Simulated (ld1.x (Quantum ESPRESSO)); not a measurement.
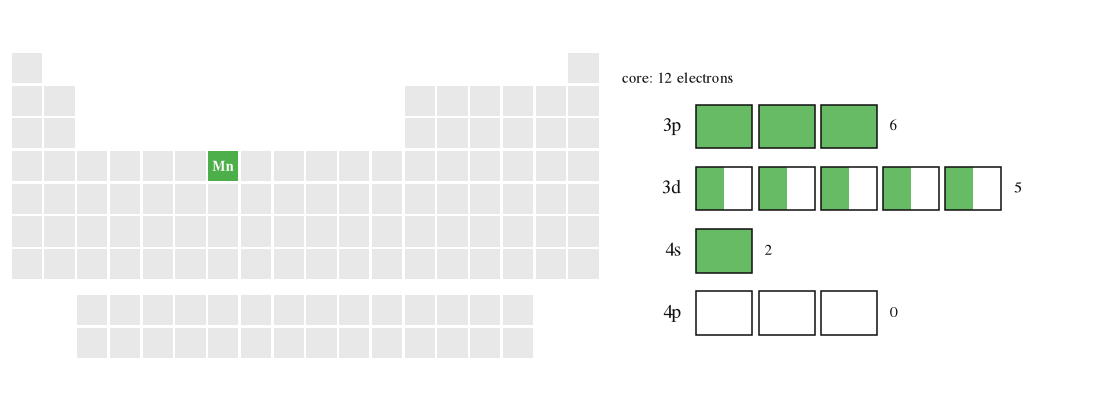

Left, the place of manganese in the periodic table; right, the valence shells of the reference configuration: a box for each of the 2l + 1 orbitals, shaded by the share of the shell that is filled, with the electron count at the right.

## Pseudopotential generation: Mn (part 1 of 2)

System: manganese (Mn, Z = 25), core [Ne] 3s2, reference valence 3p6 3d5 4s2 4p0, valence charge 13.
Method: RRKJ potential, PBEsol, scalar-relativistic, made with ld1.x (Quantum ESPRESSO) 7.5.

## Input
```
 &input
   title='Mn', zed=25., rel=1, dft='PBESOL', iswitch=3,
   config='[Ar] 3d5 4s2 4p0',
   nld=3, rlderiv=2.65, eminld=-6.0, emaxld=5.0, deld=0.02
 /
 &inputp
   pseudotype=2, tm=.false., rho0=0.001, lloc=2,
   nlcc=.false.,
   file_pseudopw='Mn.UPF', file_wfcaegen='ae.wfc', file_wfcncgen='nc.wfc', file_beta='beta', file_chi='chi'
 /
3
4S  1  0   2.00   0.00  2.45  2.45  0.0
3P  2  1   6.00   0.00  1.15  1.15  0.0
3D  3  2   5.00   0.00  2.00  2.00  0.0
 &test
   configts(1)='3p6 3d5 4s2 4p0'
 /
```

## Input of the test run
```
 &input
   title='Mn', zed=25., rel=1, dft='PBESOL', iswitch=2,
   config='[Ar] 3d5 4s2 4p0'
 /
 &test
   file_pseudo='Mn.UPF', nconf=8,
   configts(1)='3p6 3d5 4s2 4p0',
   configts(2)='3p6 3d5 4s1 4p0',
   configts(3)='3p6 3d5 4s0 4p0',
   configts(4)='3p6 3d4 4s0 4p0',
   configts(5)='3p6 3d4 4s2 4p0',
   configts(6)='3p6 3d3 4s0 4p0',
   configts(7)='3p6 3d6 4s0 4p0',
   configts(8)='3p6 3d4 4s2 4p1'
 /
```

Hardware: 1 CPU thread, shared host.

Run as:
```bash
ld1.x < Mn.in > Mn.out
```

## Log
```
     Program LD1 v.7.5
     --------------------------- All-electron run ----------------------------

     Mn
     scalar relativistic calculation

     atomic number is 25.00
     dft =PBESOL   lsd =0 sic =0 latt =0  beta=0.20 tr2=1.0E-14
     Exchange-correlation= PBESOL
                           (   1   4  10   8   0   0   0)
     mesh =1187 r(mesh) = 100.09544 a.u. xmin = -7.00 dx = 0.01250
     1 Ry =  13.60569312 eV, c = 137.03599908

     n l     nl                  e(Ry)          e(Ha)          e(eV)
     1 0     1S 1( 2.00)      -472.0547      -236.0274     -6422.6318
     2 0     2S 1( 2.00)       -54.6174       -27.3087      -743.1073
     2 1     2P 1( 6.00)       -46.2864       -23.1432      -629.7589
     3 0     3S 1( 2.00)        -6.2947        -3.1474       -85.6441
     3 1     3P 1( 6.00)        -4.0044        -2.0022       -54.4824
     3 2     3D 1( 5.00)        -0.4993        -0.2497        -6.7940
     4 0     4S 1( 2.00)        -0.3766        -0.1883        -5.1246
     4 1     4P 1( 0.00)        -0.0990        -0.0495        -1.3473

     final scf error:  8.7E-15 reached in  28 iterations

     Etot =   -2314.330920 Ry,   -1157.165460 Ha,  -31488.076280 eV

     Ekin =    2339.588539 Ry,    1169.794269 Ha,   31831.723693 eV
     Encl =   -5527.166570 Ry,   -2763.583285 Ha,  -75200.932189 eV
     Eh   =     974.781424 Ry,     487.390712 Ha,   13262.576924 eV
     Exc  =    -101.534313 Ry,     -50.767157 Ha,   -1381.444708 eV

     normalization and overlap integrals

     s(1S/1S) =  1.000000  <r> =   0.0609  <r2> =    0.0050  r(max) =   0.0400
     s(2S/2S) =  1.000000  <r> =   0.2797  <r2> =    0.0924  r(max) =   0.2331
     s(2P/2P) =  1.000000  <r> =   0.2473  <r2> =    0.0752  r(max) =   0.1885
     s(3S/3S) =  1.000000  <r> =   0.8522  <r2> =    0.8387  r(max) =   0.7361
     s(3P/3P) =  1.000000  <r> =   0.9048  <r2> =    0.9664  r(max) =   0.7547
     s(3D/3D) =  1.000000  <r> =   1.2237  <r2> =    2.0297  r(max) =   0.7642
     s(4S/4S) =  1.000000  <r> =   3.0808  <r2> =   11.0264  r(max) =   2.5058
     s(4P/4P) =  1.000000  <r> =   4.4782  <r2> =   24.1204  r(max) =   3.3825

     ------------------------ End of All-electron run ------------------------

     --------------------- Generating NC pseudopotential ---------------------

      Generating local pot.: lloc=2, matching radius rcloc =   2.0000

      Wfc   4S  rcut= 2.475  Estimated cut-off energy=        7.22 Ry
      Using 4 Bessel functions for this wfc, rho(0) = 0.001
      This function has    0 nodes for 0 < r <    2.475

      Wfc   3P  rcut= 1.140  Estimated cut-off energy=      138.03 Ry
      This function has    0 nodes for 0 < r <    1.140

     ------------------- End of pseudopotential generation -------------------

     --------------------------- All-electron run ----------------------------

     Mn
     scalar relativistic calculation

     atomic number is 25.00
     dft =PBESOL   lsd =0 sic =0 latt =0  beta=0.20 tr2=1.0E-14
     Exchange-correlation= PBESOL
                           (   1   4  10   8   0   0   0)
     mesh =1187 r(mesh) = 100.09544 a.u. xmin = -7.00 dx = 0.01250
     1 Ry =  13.60569312 eV, c = 137.03599908

     n l     nl                  e(Ry)          e(Ha)          e(eV)
     1 0     1S 1( 2.00)      -472.0547      -236.0274     -6422.6318
     2 0     2S 1( 2.00)       -54.6174       -27.3087      -743.1073
     2 1     2P 1( 6.00)       -46.2864       -23.1432      -629.7589
     3 0     3S 1( 2.00)        -6.2947        -3.1474       -85.6441
     3 1     3P 1( 6.00)        -4.0044        -2.0022       -54.4824
     3 2     3D 1( 5.00)        -0.4993        -0.2497        -6.7940
     4 0     4S 1( 2.00)        -0.3766        -0.1883        -5.1246
     4 1     4P 1( 0.00)        -0.0990        -0.0495        -1.3473

     final scf error:  8.7E-15 reached in  28 iterations

     Etot =   -2314.330920 Ry,   -1157.165460 Ha,  -31488.076280 eV

     Ekin =    2339.588539 Ry,    1169.794269 Ha,   31831.723693 eV
     Encl =   -5527.166570 Ry,   -2763.583285 Ha,  -75200.932189 eV
     Eh   =     974.781424 Ry,     487.390712 Ha,   13262.576924 eV
     Exc  =    -101.534313 Ry,     -50.767157 Ha,   -1381.444708 eV

     normalization and overlap integrals

     s(1S/1S) =  1.000000  <r> =   0.0609  <r2> =    0.0050  r(max) =   0.0400
     s(2S/2S) =  1.000000  <r> =   0.2797  <r2> =    0.0924  r(max) =   0.2331
     s(2P/2P) =  1.000000  <r> =   0.2473  <r2> =    0.0752  r(max) =   0.1885
     s(3S/3S) =  1.000000  <r> =   0.8522  <r2> =    0.8387  r(max) =   0.7361
     s(3P/3P) =  1.000000  <r> =   0.9048  <r2> =    0.9664  r(max) =   0.7547
     s(3D/3D) =  1.000000  <r> =   1.2237  <r2> =    2.0297  r(max) =   0.7642
     s(4S/4S) =  1.000000  <r> =   3.0808  <r2> =   11.0264  r(max) =   2.5058
     s(4P/4P) =  1.000000  <r> =   4.4782  <r2> =   24.1204  r(max) =   3.3825

     ------------------------ End of All-electron run ------------------------

     Computing logarithmic derivative in   2.65089

       Warning: n=2, l=1 expected 0 nodes, found 1
       Setting wfc to zero for this iteration
       (This warning will only be printed once per wavefunction)

     Message from routine run_pseudo:
     Warning: convergence not achieved
     Computing logarithmic derivative in   2.65089
     Computing the partial wave expansion
     R is outside the sphere for l=    0 j= 0.00
     R is outside the sphere for l=    1 j= 0.00
       no projector for channel:   2

     ---------------------- Testing the pseudopotential ----------------------

     Mn
     scalar relativistic calculation

     atomic number is 25.00   valence charge is 13.00
     dft =PBESOL   lsd =0 sic =0 latt =0  beta=0.20 tr2=1.0E-14
     mesh =1187 r(mesh) = 100.09544 xmin = -7.00 dx = 0.01250

     n l     nl             e AE (Ry)        e PS (Ry)    De AE-PS (Ry)
     2 1     3P   1( 6.00)       -4.00438       -4.00438       -0.00000
     3 2     3D   1( 5.00)       -0.49935       -0.49935        0.00000
     1 0     4S   1( 2.00)       -0.37665       -0.37665        0.00000
     3 1     4P   1( 0.00)       -0.09902       -0.08074       -0.01828  !

     eps = 4.4E-12  iter =201

     Etot =   -2314.330920 Ry,   -1157.165460 Ha,  -31488.076280 eV
     Etotps =  -142.760364 Ry,     -71.380182 Ha,   -1942.353705 eV

     Ekin =      84.385037 Ry,      42.192518 Ha,    1148.116915 eV
     Encl =    -349.872990 Ry,    -174.936495 Ha,   -4760.264534 eV
     Ehrt =     120.702084 Ry,      60.351042 Ha,    1642.235509 eV
     Ecxc =     -16.986247 Ry,      -8.493123 Ha,    -231.109659 eV
     Epseu=      19.011752 Ry,       9.505876 Ha,     258.668065 eV

     ---------------------- End of pseudopotential test ----------------------
```

## Output of the test run (extracts)
```
     ---------------------- Testing the pseudopotential ----------------------

     Mn
     scalar relativistic calculation

     atomic number is 25.00   valence charge is 13.00
     dft =PBESOL   lsd =0 sic =0 latt =0  beta=0.20 tr2=1.0E-14
     mesh =1187 r(mesh) = 100.09544 xmin = -7.00 dx = 0.01250

     n l     nl             e AE (Ry)        e PS (Ry)    De AE-PS (Ry)
     2 1     3P   1( 6.00)       -4.00438       -4.00438       -0.00000
     3 2     3D   1( 5.00)       -0.49935       -0.49935        0.00000
     1 0     4S   1( 2.00)       -0.37665       -0.37665        0.00000
     3 1     4P   1( 0.00)       -0.09902       -0.08074       -0.01828  !

     eps = 1.0E-11  iter =201

     Etot =   -2314.330920 Ry,   -1157.165460 Ha,  -31488.076280 eV
     Etotps =  -142.760364 Ry,     -71.380182 Ha,   -1942.353705 eV

     Ekin =      84.385037 Ry,      42.192518 Ha,    1148.116915 eV
     Encl =    -349.872990 Ry,    -174.936495 Ha,   -4760.264534 eV
     Ehrt =     120.702084 Ry,      60.351042 Ha,    1642.235509 eV
     Ecxc =     -16.986247 Ry,      -8.493123 Ha,    -231.109659 eV
     Epseu=      19.011752 Ry,       9.505876 Ha,     258.668065 eV

     ---------------------- End of pseudopotential test ----------------------

     ---------------------- Testing the pseudopotential ----------------------

     Mn
     scalar relativistic calculation

     atomic number is 25.00   valence charge is 13.00
     dft =PBESOL   lsd =0 sic =0 latt =0  beta=0.20 tr2=1.0E-14
     mesh =1187 r(mesh) = 100.09544 xmin = -7.00 dx = 0.01250

     n l     nl             e AE (Ry)        e PS (Ry)    De AE-PS (Ry)
     2 1     3P   1( 6.00)       -4.61021       -4.60460       -0.00561  !
     3 2     3D   1( 5.00)       -1.09763       -1.09603       -0.00160
     1 0     4S   1( 1.00)       -0.87298       -0.87339        0.00042
     3 1     4P   1( 0.00)       -0.52585       -0.49026       -0.03560  !

     eps = 9.6E-15  iter =193

     Etot =   -2313.711153 Ry,   -1156.855577 Ha,  -31479.643927 eV
     Etotps =  -142.140388 Ry,     -71.070194 Ha,   -1933.918495 eV
     dEtot_ae =       0.619766 Ry
     dEtot_ps =       0.619976 Ry,   Delta E=      -0.000210 Ry

     Ekin =      84.891645 Ry,      42.445822 Ha,    1155.009666 eV
     Encl =    -342.435168 Ry,    -171.217584 Ha,   -4659.067805 eV
     Ehrt =     113.266404 Ry,      56.633202 Ha,    1541.067934 eV
     Ecxc =     -16.648019 Ry,      -8.324009 Ha,    -226.507832 eV
     Epseu=      18.784750 Ry,       9.392375 Ha,     255.579543 eV

     ---------------------- End of pseudopotential test ----------------------

     ---------------------- Testing the pseudopotential ----------------------

     Mn
     scalar relativistic calculation

     atomic number is 25.00   valence charge is 13.00
     dft =PBESOL   lsd =0 sic =0 latt =0  beta=0.20 tr2=1.0E-14
     mesh =1187 r(mesh) = 100.09544 xmin = -7.00 dx = 0.01250

     n l     nl             e AE (Ry)        e PS (Ry)    De AE-PS (Ry)
     2 1     3P   1( 6.00)       -5.31193       -5.29910       -0.01283  !
     3 2     3D   1( 5.00)       -1.78459       -1.78136       -0.00323
     1 0     4S   1( 0.00)       -1.41309       -1.41448        0.00139
     3 1     4P   1( 0.00)       -1.00490       -0.95034       -0.05456  !

     eps = 8.1E-16  iter = 14

     Etot =   -2312.571083 Ry,   -1156.285542 Ha,  -31464.132484 eV
     Etotps =  -140.999333 Ry,     -70.499666 Ha,   -1918.393652 eV
     dEtot_ae =       1.759837 Ry
     dEtot_ps =       1.761031 Ry,   Delta E=      -0.001195 Ry

     Ekin =      85.564959 Ry,      42.782479 Ha,    1164.170572 eV
     Encl =    -333.936152 Ry,    -166.968076 Ha,   -4543.432814 eV
     Ehrt =     105.296088 Ry,      52.648044 Ha,    1432.626255 eV
     Ecxc =     -16.314856 Ry,      -8.157428 Ha,    -221.974927 eV
     Epseu=      18.390630 Ry,       9.195315 Ha,     250.217262 eV

     ---------------------- End of pseudopotential test ----------------------

     ---------------------- Testing the pseudopotential ----------------------

     Mn
     scalar relativistic calculation

     atomic number is 25.00   valence charge is 13.00
     dft =PBESOL   lsd =0 sic =0 latt =0  beta=0.20 tr2=1.0E-14
     mesh =1187 r(mesh) = 100.09544 xmin = -7.00 dx = 0.01250

     n l     nl             e AE (Ry)        e PS (Ry)    De AE-PS (Ry)
     2 1     3P   1( 6.00)       -6.62501       -6.62588        0.00087
     3 2     3D   1( 4.00)       -3.02539       -3.01321       -0.01218  !
     1 0     4S   1( 0.00)       -2.19616       -2.19495       -0.00121
     3 1     4P   1( 0.00)       -1.70098       -1.61467       -0.08631  !

     eps = 1.3E-15  iter = 14

     Etot =   -2310.183860 Ry,   -1155.091930 Ha,  -31431.652658 eV
     Etotps =  -138.617227 Ry,     -69.308614 Ha,   -1885.983458 eV
     dEtot_ae =       4.147060 Ry
     dEtot_ps =       4.143137 Ry,   Delta E=       0.003923 Ry

     Ekin =      80.958821 Ry,      40.479410 Ha,    1101.500873 eV
     Encl =    -314.721889 Ry,    -157.360945 Ha,   -4282.009442 eV
     Ehrt =      91.434162 Ry,      45.717081 Ha,    1244.025153 eV
     Ecxc =     -15.124524 Ry,      -7.562262 Ha,    -205.779635 eV
     Epseu=      18.836203 Ry,       9.418101 Ha,     256.279593 eV

     ---------------------- End of pseudopotential test ----------------------

     ---------------------- Testing the pseudopotential ----------------------

     Mn
     scalar relativistic calculation

     atomic number is 25.00   valence charge is 13.00
     dft =PBESOL   lsd =0 sic =0 latt =0  beta=0.20 tr2=1.0E-14
     mesh =1187 r(mesh) = 100.09544 xmin = -7.00 dx = 0.01250

     n l     nl             e AE (Ry)        e PS (Ry)    De AE-PS (Ry)
     2 1     3P   1( 6.00)       -5.05764       -5.07738        0.01974  !
     3 2     3D   1( 4.00)       -1.48828       -1.48738       -0.00090
     1 0     4S   1( 2.00)       -0.99860       -0.99558       -0.00302
     3 1     4P   1( 0.00)       -0.61280       -0.56733       -0.04547  !

     eps = 3.8E-15  iter = 42

     Etot =   -2313.359785 Ry,   -1156.679892 Ha,  -31474.863311 eV
     Etotps =  -141.787913 Ry,     -70.893956 Ha,   -1929.122830 eV
     dEtot_ae =       0.971135 Ry
     dEtot_ps =       0.972451 Ry,   Delta E=      -0.001316 Ry

     Ekin =      80.290300 Ry,      40.145150 Ha,    1092.405177 eV
     Encl =    -334.104714 Ry,    -167.052357 Ha,   -4545.726210 eV
     Ehrt =     108.288579 Ry,      54.144290 Ha,    1473.341178 eV
     Ecxc =     -15.991705 Ry,      -7.995852 Ha,    -217.578231 eV
     Epseu=      19.729627 Ry,       9.864814 Ha,     268.435255 eV

     ---------------------- End of pseudopotential test ----------------------
```

(Continued in part 2.) Outcome of the run: generated, with a ghost state; ld1.x warns of wrong node counts.

The run behind this took 2.4 s of wall time on one thread (processor not recorded).
